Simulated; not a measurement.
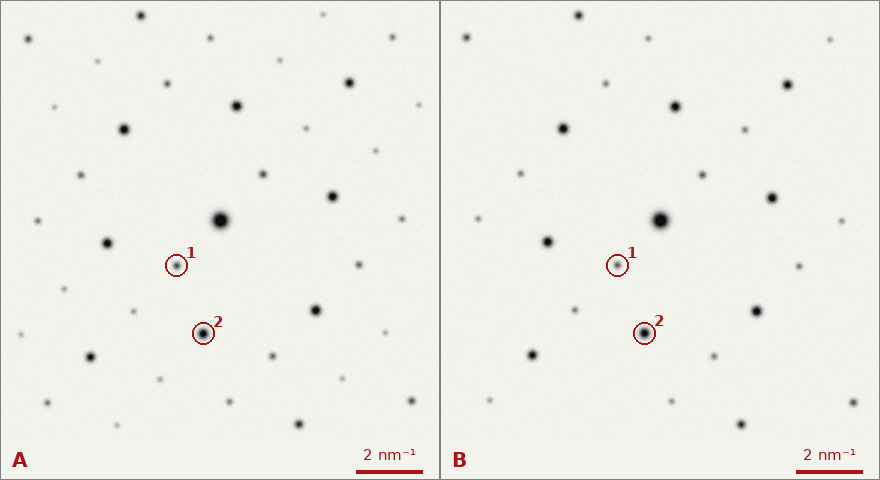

Kinematic electron diffraction patterns (200 kV, B = 0.5 Å², same scale) along [101] of the run's own cell, for the start and the end of one relaxation of Pb3Cl2 with the program, DFT PBE, scalar-relativistic, plane waves, PAW. k mesh 6×6×6. The start is a generated model structure, and the relaxation ends in the nearest stationary point of its symmetry, not necessarily the ground state. Spot 1 is 0 -1 0 and spot 2 is 1 -2 -1 in both.

Start structure:

```yaml
crystal:
  lattice:
    - [6.09208, 0.00000, 0.00000]
    - [-3.04604, 5.27590, 0.00000]
    - [0.00000, 0.00000, 8.32133]
  atoms:
    - { symbol: Pb, position: [0.66953, 0.66953, 0.50000] }
    - { symbol: Pb, position: [0.33047, 0.00000, 0.50000] }
    - { symbol: Pb, position: [0.00000, 0.33047, 0.50000] }
    - { symbol: Cl, position: [0.00000, 0.00000, 0.23529] }
    - { symbol: Cl, position: [0.00000, 0.00000, 0.76471] }
```

Which pattern belongs to the start structure, and which to the relaxed one?

B is the start: its cell gives d(1) = 5.276 Å, d(2) = 2.860 Å and an angle of 35.6°. A is the relaxed structure, with d(1) = 5.200 Å (-1.4 %), d(2) = 2.841 Å (-0.7 %) and 35.0°.

Name reflections whose intensity changes strongly on relaxation.

1 -3 -1 comes into sight; 2 -2 -2 goes from 5 to 9.1 % of the strongest spot.

Summarise the relaxation behind the change.

The volume changed by +2.7 % to 54.96 Å³ an atom; with the mean shift removed, the atoms moved by up to 0.08 Å relative to the cell; the space group stayed P-62m (No. 189); the free energy fell by 14 meV an atom. Relaxed cell: a = 6.005 Å, b = 6.005 Å, c = 8.801 Å, α = 90.00°, β = 90.00°, γ = 120.00°.

Timing: the PBE cell relaxation behind this (5 atoms in its input) took 2.5 min of wall time on one thread of AMD EPYC 7B13 (Zen 3), with a peak memory of 0.61 GiB. The command was `dft run input.yaml --threads 1 --pin off --max-ram 2560MiB --backend cpu --events-out ev --progress --plain --runs-dir out`. The host was shared, and the program was a development build.
